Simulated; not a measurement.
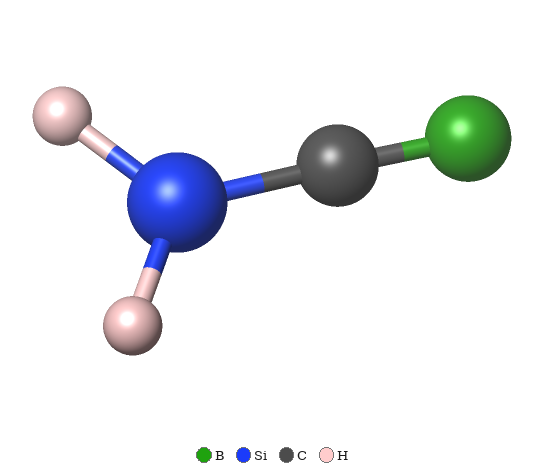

State: neutral, doublet. The computed structure is the end point of a PBE-D4/def2-SVP optimisation. No frequency run is at hand to confirm it as a minimum. Level of theory: UKS PBE-D4/def2-SVP.

What does the calculation give?

The species is CH₂BSi.
- dipole moment: 2.00 D
- ⟨S²⟩ of the determinant: 0.778

Time and hardware: the run behind this (5 atoms in its input) needed 14 s of wall time on 2 threads of Intel Xeon 6975P-C. The host was shared, so the time is rough. The program was a development build.
